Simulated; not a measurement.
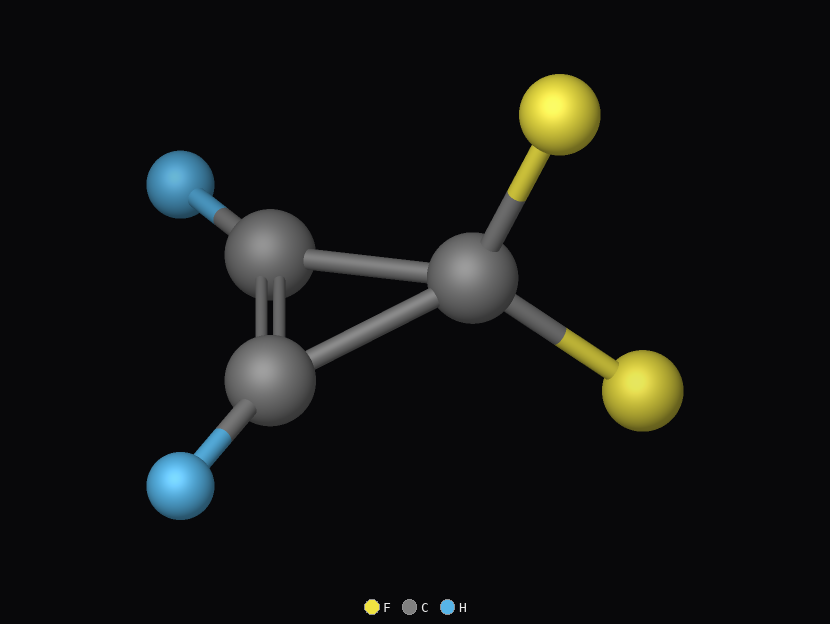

The picture shows the input geometry.

The calculation was set up as follows.

```yaml
crystal:
  periodic: [false, false, false]
  atoms:
    - {symbol: F, position_ang: [-0.117878, -1.814169, 0.277335]}
    - {symbol: C, position_ang: [0.289654, -0.522265, 0.304158]}
    - {symbol: F, position_ang: [1.388781, -0.492233, 1.095894]}
    - {symbol: C, position_ang: [-0.634136, 0.578919, 0.226162]}
    - {symbol: C, position_ang: [0.125882, 0.360914, -0.820675]}
    - {symbol: H, position_ang: [-1.406320, 1.171635, 0.690282]}
    - {symbol: H, position_ang: [0.415318, 0.649099, -1.818755]}
basis:
  gaussian: {orbitals: def2-SVP}
hamiltonian: {xc: {name: r2SCAN}, dispersion: rvv10}
md: {timestep: 1 fs, n_steps: 20, ensemble: nvt_nose_hoover, temperature: 1500, initial_velocities: maxwell_boltzmann, seed: 318}
```

Command:

```sh
dft run in.yaml --threads 2 --pin off --events-out ev --progress --plain --max-ram 4352MiB
```

Result (its end):

```
mean field -8561.77226179 eV, -314.6393272430 hartree, gradient 9.7e-6 eV, S^2 0.000000; 1 other end points of the search recorded, 0 dependent functions left out
the calculation of the forces begins
reference -8561.77226775 eV, -314.6393274621 hartree; 19, 19 occupied and 61, 61 virtual orbitals, 886 factors
md step    20: t =    20.00 fs  T =   712.4 K  F+E_penalty+E_count = -8561.77226179 eV  E_kin = 0.460453 eV  conserved = -8561.31922188 eV  (48 SCF iters)
Total energy: -8561.77226775 eV, -314.6393274621 hartree
Atom 0 at    -0.217393    -1.829962     0.234039 Å, force     1.640878     0.330177     0.792655 eV/Å
Atom 1 at     0.345300    -0.564579     0.346079 Å, force    -2.843021     0.961055    -0.755619 eV/Å
Atom 2 at     1.440376    -0.406259     1.068987 Å, force     0.629067    -1.403081     1.212251 eV/Å
Atom 3 at    -0.663590     0.560307     0.204544 Å, force     0.328011    -1.386922     2.170445 eV/Å
Atom 4 at     0.176051     0.323288    -0.734524 Å, force     1.263293     1.225847    -4.624803 eV/Å
Atom 5 at    -1.496353     1.006069     0.685511 Å, force    -0.794101     0.762212     0.299537 eV/Å
Atom 6 at     0.498636     0.666229    -1.759306 Å, force    -0.224126    -0.489288     0.905534 eV/Å
Dipole moment:    -0.162723     0.355875    -0.167025 e Å
```

Self-consistency was reached.

The calculation behind this (7 atoms in its input) took 65 s of wall time on 2 threads of Arm Neoverse V2. The host was shared with other jobs. The program was a development build.
